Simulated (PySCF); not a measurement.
# ZnNH2Cl (SMILES [NH2][Zn][Cl]) at 6 levels

Aim: a comparison of 6 runs (HF/STO-3G, HF/3-21G, HF/def2-SVP, HF/6-31G**, B3LYP/6-31G*, M06-2X/cc-pVTZ) of ZnNH2Cl. 

The calculation is run with PySCF 2.14.0.

### 1 The system as given

ZnNH2Cl has 5 atoms, charge 0, and is taken as a singlet. SMILES: `[NH2][Zn][Cl]`. Geometry: relaxed at PBE0-D4/def2-TZVP.

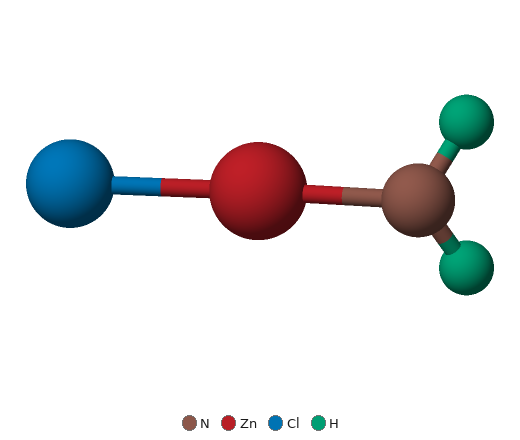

The structure, seen from a chosen angle (nitrogen brown, zinc red, chlorine blue, hydrogen teal).

### 2 Energy and forces at HF/STO-3G (run 1)

Contents of calc.py:

```python
import pyscf.grad
from pyscf import gto, scf

system = gto.Mole()
system.atom = '''
N     -0.853400     1.433735    -0.721119
Zn     1.147064    -1.083569     0.461282
Cl     3.707832    -3.821593     1.722296
H     -2.042983     0.953178    -2.136902
H     -1.864404     2.378787     0.596020
'''
system.spin = 0
system.max_memory = 1860
system.basis = 'sto-3g'
system.verbose = 3
system.unit = 'bohr'
system.build()

mf = scf.RHF(system)
mf.conv_tol = 1e-10
mf.kernel()
if not mf.converged:
    mf = mf.newton().run(mf.mo_coeff, mf.mo_occ)

etot = mf.e_tot
print('E = %.10f Eh' % etot)
grad = mf.Gradients().kernel()
dip = mf.dip_moment()
pop, q = mf.mulliken_pop()
```

Started as:

```
OMP_NUM_THREADS=1 python calc.py
```

Standard output:

```text
converged SCF energy = -2266.82243640384
E = -2266.8224364038 Eh
--------------- RHF gradients ---------------
         x                y                z
0 N    -0.0831891754     0.0935612243    -0.0433144220
1 Zn     0.0515171720    -0.0641179483     0.0300819770
2 Cl     0.0119940494    -0.0162942571     0.0077153632
3 H     0.0104623982    -0.0014484969     0.0125762864
4 H     0.0092155558    -0.0117005220    -0.0070592047
----------------------------------------------
Dipole moment(X, Y, Z, Debye): -2.69288,  1.79196, -0.75879
 ** Mulliken pop  **
pop of  0 N 1s            1.99556
pop of  0 N 2s            1.59313
pop of  0 N 2px           1.35344
pop of  0 N 2py           1.50531
pop of  0 N 2pz           1.16882
pop of  1 Zn 1s           1.99999
pop of  1 Zn 2s           1.99958
pop of  1 Zn 3s           1.99702
pop of  1 Zn 4s           1.71591
pop of  1 Zn 2px          1.99940
pop of  1 Zn 2py          1.99938
pop of  1 Zn 2pz          1.99936
pop of  1 Zn 3px          1.97258
pop of  1 Zn 3py          1.97220
pop of  1 Zn 3pz          1.96827
pop of  1 Zn 4px          0.38869
pop of  1 Zn 4py          0.36329
pop of  1 Zn 4pz          0.21263
pop of  1 Zn 3dxy         1.15708
pop of  1 Zn 3dyz         1.77027
pop of  1 Zn 3dz^2        1.84080
pop of  1 Zn 3dxz         1.81731
pop of  1 Zn 3dx2-y2      1.98460
pop of  2 Cl 1s           1.99997
pop of  2 Cl 2s           1.99905
pop of  2 Cl 3s           1.98571
pop of  2 Cl 2px          1.99691
pop of  2 Cl 2py          1.99637
pop of  2 Cl 2pz          1.99802
pop of  2 Cl 3px          1.83304
pop of  2 Cl 3py          1.80083
pop of  2 Cl 3pz          1.87764
pop of  3 H 1s            0.86892
pop of  4 H 1s            0.86891
 ** Mulliken atomic charges  **
charge of    0N =     -0.61626
charge of    1Zn =      0.84163
charge of    2Cl =     -0.48754
charge of    3H =      0.13108
charge of    4H =      0.13109
```

It took 3.3 s on 1 thread of Intel Xeon at 2.70GHz, shared host; peak memory 0.12 GiB.

### 3 Energy and gradient at HF/3-21G (run 2)

Contents of input.xyz:

```xyz
5

N     -0.451600     0.758700    -0.381600
Zn     0.607000    -0.573400     0.244100
Cl     1.962100    -2.022300     0.911400
H     -1.081100     0.504400    -1.130800
H     -0.986600     1.258800     0.315400
```

Contents of run.py:

```python
import pyscf.grad
from pyscf import gto, scf

mol = gto.M(
    atom='input.xyz',
    charge=0,
    basis='3-21g',
    max_memory=1860,
    verbose=3,
)

calc0 = scf.RHF(mol)
calc0.conv_tol = 1e-10
calc0.kernel()
if not calc0.converged:
    calc0 = calc0.newton().run(calc0.mo_coeff, calc0.mo_occ)

e_final = calc0.e_tot
print('E(%s) = %.9f' % ('HF', e_final))
grad = calc0.Gradients().kernel()
calc0.analyze()
```

Started as:

```
OMP_NUM_THREADS=1 python run.py
```

Standard output:

```text
converged SCF energy = -2281.66903453517
E(HF) = -2281.669034535
--------------- RHF gradients ---------------
         x                y                z
0 N     0.0055507844     0.0222621313    -0.0119327522
1 Zn     0.0262976553    -0.0344379422     0.0162460526
2 Cl    -0.0251299370     0.0258966162    -0.0118673086
3 H    -0.0034400109    -0.0073981030     0.0027401144
4 H    -0.0032784918    -0.0063227023     0.0048138938
----------------------------------------------
**** MO energy ****
MO #1   energy= -351.089419103507  occ= 2
MO #2   energy= -104.068315331407  occ= 2
MO #3   energy= -44.1955662092823  occ= 2
MO #4   energy= -38.6997425974706  occ= 2
MO #5   energy= -38.6993331465885  occ= 2
MO #6   energy= -38.6976969658218  occ= 2
MO #7   energy= -15.4459621355032  occ= 2
MO #8   energy= -10.4623898537923  occ= 2
MO #9   energy= -7.92545568504786  occ= 2
MO #10  energy= -7.92223675064696  occ= 2
MO #11  energy= -7.92217672746134  occ= 2
MO #12  energy= -5.63746937570724  occ= 2
MO #13  energy= -3.829278134282    occ= 2
MO #14  energy= -3.82696078946467  occ= 2
MO #15  energy= -3.8256155189875   occ= 2
MO #16  energy= -1.09939549929394  occ= 2
MO #17  energy= -1.05786596947506  occ= 2
MO #18  energy= -0.749928833420137 occ= 2
MO #19  energy= -0.747046668747977 occ= 2
MO #20  energy= -0.739722990350522 occ= 2
MO #21  energy= -0.739640027669491 occ= 2
MO #22  energy= -0.72764774923408  occ= 2
MO #23  energy= -0.614393270258112 occ= 2
MO #24  energy= -0.506798000593335 occ= 2
MO #25  energy= -0.475320389709401 occ= 2
MO #26  energy= -0.445721788844807 occ= 2
MO #27  energy= -0.444125676284421 occ= 2
MO #28  energy= -0.38083445339072  occ= 2
MO #29  energy= 0.0553560045706174 occ= 0
MO #30  energy= 0.0715700159737809 occ= 0
MO #31  energy= 0.0909558218598274 occ= 0
MO #32  energy= 0.137178140732745  occ= 0
MO #33  energy= 0.222305080625523  occ= 0
MO #34  energy= 0.236645958318997  occ= 0
MO #35  energy= 0.26476240178755   occ= 0
MO #36  energy= 0.378867219358706  occ= 0
MO #37  energy= 0.383900102553151  occ= 0
MO #38  energy= 0.532526189174435  occ= 0
MO #39  energy= 0.854483409746201  occ= 0
MO #40  energy= 0.854550031217204  occ= 0
MO #41  energy= 0.856822670247253  occ= 0
MO #42  energy= 1.02718280947409   occ= 0
MO #43  energy= 1.22361478566643   occ= 0
MO #44  energy= 1.33230103931897   occ= 0
MO #45  energy= 1.47170196001852   occ= 0
MO #46  energy= 1.60916011736212   occ= 0
MO #47  energy= 1.6939207094       occ= 0
MO #48  energy= 2.68900252610426   occ= 0
MO #49  energy= 4.14584673667472   occ= 0
MO #50  energy= 4.14587087718435   occ= 0
MO #51  energy= 4.1781705603757    occ= 0
MO #52  energy= 4.18811967903711   occ= 0
MO #53  energy= 4.37362477546232   occ= 0
 ** Mulliken atomic charges  **
charge of    0N =     -0.93135
charge of    1Zn =      1.29202
charge of    2Cl =     -0.72613
charge of    3H =      0.18272
charge of    4H =      0.18274
Dipole moment(X, Y, Z, Debye): -3.25581,  1.36671, -0.50036
```

Wall time 3.6 s (1 thread of Intel Xeon at 2.70GHz, shared host); peak memory 0.13 GiB.

Runs 3 to 5 aren't shown in full; the table further down has their settings and results.

### 4 Energy and gradient at M06-2X/cc-pVTZ (run 6)

Contents of geometry.xyz:

```xyz
5
ClH2NZn
N     -0.451600     0.758700    -0.381600
Zn     0.607000    -0.573400     0.244100
Cl     1.962100    -2.022300     0.911400
H     -1.081100     0.504400    -1.130800
H     -0.986600     1.258800     0.315400
```

Contents of calc.py:

```python
from pyscf import gto, dft

mol = gto.Mole()
mol.atom = 'geometry.xyz'
mol.basis = 'cc-pvtz'
mol.max_memory = 1860
mol.verbose = 3
mol.build()

mf = dft.RKS(mol)
mf.xc = 'm06-2x'
mf.grids.level = 5
mf.conv_tol = 1e-10
mf.kernel()
if not mf.converged:
    mf = mf.newton().run(mf.mo_coeff, mf.mo_occ)

e_tot = mf.e_tot
print('Final energy', e_tot)
grad = mf.nuc_grad_method().kernel()
mf.analyze()
```

Started as:

```
OMP_NUM_THREADS=1 python calc.py
```

Standard output:

```text
converged SCF energy = -2295.64198723587
[... 17 lines left out ...]
MO #8   energy= -9.78353813394581  occ= 2
[... 18 lines left out ...]
MO #27  energy= -0.374476418044258 occ= 2
[... 18 lines left out ...]
MO #46  energy= 0.490469346576051  occ= 0
[... 18 lines left out ...]
MO #65  energy= 1.19858907857426   occ= 0
[... 18 lines left out ...]
MO #84  energy= 2.27330439208753   occ= 0
[... 18 lines left out ...]
MO #103 energy= 3.53055439184211   occ= 0
[... 18 lines left out ...]
MO #122 energy= 4.40187768844392   occ= 0
[... 18 lines left out ...]
MO #141 energy= 10.3515214034456   occ= 0
[... 18 lines left out ...]
MO #160 energy= 16.196490184772    occ= 0
[... 6 lines left out ...]
Dipole moment(X, Y, Z, Debye): -2.21718,  0.94045, -0.34584
```

Run time: 3.6 min. Hardware: 1 thread of Intel Xeon at 2.70GHz, shared host; peak memory 2 GiB.

### 5 All runs side by side

| run | level | integration grid | energy (Eh) | dipole moment (D) | HOMO energy (eV) | LUMO energy (eV) | wall time |
| --- | --- | --- | --- | --- | --- | --- | --- |
| 1 | HF/STO-3G | – | -2266.822436 | 3.32 | -5.52 | 5.31 | 3.3 s |
| 2 | HF/3-21G | – | -2281.669035 | 3.57 | -10.36 | 1.51 | 3.6 s |
| 3 | HF/def2-SVP | – | -2292.542892 | 2.54 | -10.47 | 1.78 | 6.9 s |
| 4 | HF/6-31G** (spherical functions) | – | -2292.653110 | 2.89 | -10.57 | 1.84 | 17 s |
| 5 | B3LYP/6-31G* (spherical functions) | 5 | -2295.318930 | 2.79 | -6.82 | -1.03 | 26 s |
| 6 | M06-2X/cc-pVTZ | 5 | -2295.641987 | 2.43 | -8.75 | -0.48 | 3.6 min |

### 6 Results

| quantity | value |
| --- | --- |
| run 6: total energy | -2295.64199 Eh |
| run 6: dipole moment | 2.43 D |
| run 6: HOMO energy | -8.75 eV |
| run 6: LUMO energy | -0.48 eV |
| run 6: HOMO–LUMO gap | 8.27 eV |
| run 6: largest force on an atom | 0.463 eV/Å |

In words: The dipole moment (its size) runs from 2.43 D (M06-2X/cc-pVTZ) to 3.57 D (HF/3-21G). The two ends differ in method and basis. The HOMO–LUMO gap runs from 5.79 eV (B3LYP/6-31G*) to 12.41 eV (HF/6-31G**). Totals of different functionals can't be ranked against each other. In run 1 the basis is minimal, so the values are rough. All runs together took 4.6 min, the longest 3.6 min.
